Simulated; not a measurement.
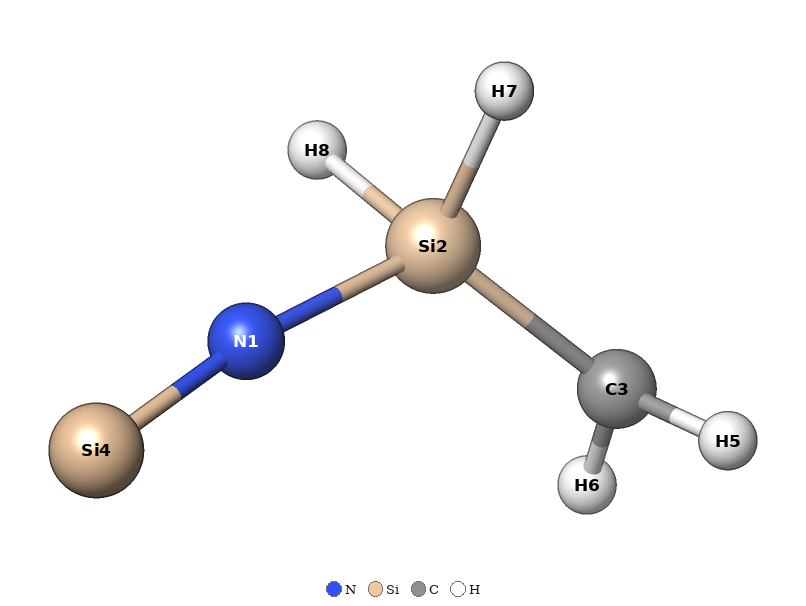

Numbered structure. Charge −1, singlet. The computed structure is the end point of a PBE0-D4/def2-TZVPD optimisation. No frequency run is at hand to confirm it as a minimum.

Give these bond angles: Si2–N1–Si4, N1–Si2–C3, N1–Si2–H7, C3–Si2–H7, H7–Si2–H8, Si2–C3–H5, H5–C3–H6.

```
     angle  degrees
Si2–N1–Si4    172.4
 N1–Si2–C3    122.2
 N1–Si2–H7     99.9
 C3–Si2–H7    113.0
 H7–Si2–H8    106.8
 Si2–C3–H5    119.5
  H5–C3–H6    113.3
```

Time and hardware: the PBE0-D4/def2-TZVPD run behind this (8 atoms in its input) needed 44 s of wall time on 2 threads of Arm Neoverse V2. The host was shared with other jobs. The program was a development build.
